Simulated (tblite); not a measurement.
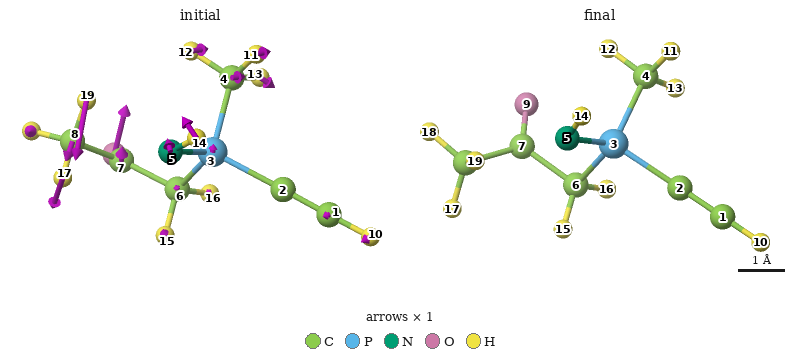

The structure of C₆H₁₀NOP before (left) and after (right) a relaxation, at one scale. The purple arrows give the displacements, at their true length.

A ball-and-stick model, seen at a tilt.

These are results of GFN2-xTB geometry optimisation, gas phase (tblite), not measurements. 

### Summarise the run.

After 164 geometry steps the energy has fallen by 21.3 kcal/mol. The largest move after the best rigid fit is that of H19, 1.47 Å. By element the largest moves are H 1.47 Å, O 1.36 Å, C 0.50 Å, N 0.36 Å, P 0.19 Å. Some distances before and after: P3–N5 1.699 → 1.557 Å, P3–C6 1.762 → 1.832 Å, P3–C4 1.771 → 1.837 Å, C7–O9 1.233 → 1.207 Å. Bond angles that change, for instance: P3–C6–C7 117.2° → 104.3°, C4–P3–N5 110.9° → 120.9°, C2–P3–N5 108.7° → 118.5°. Groups turn about C6–C7 by about 45°. Cost: 1.4 s on 1 thread of Arm Neoverse V1 (shared host).
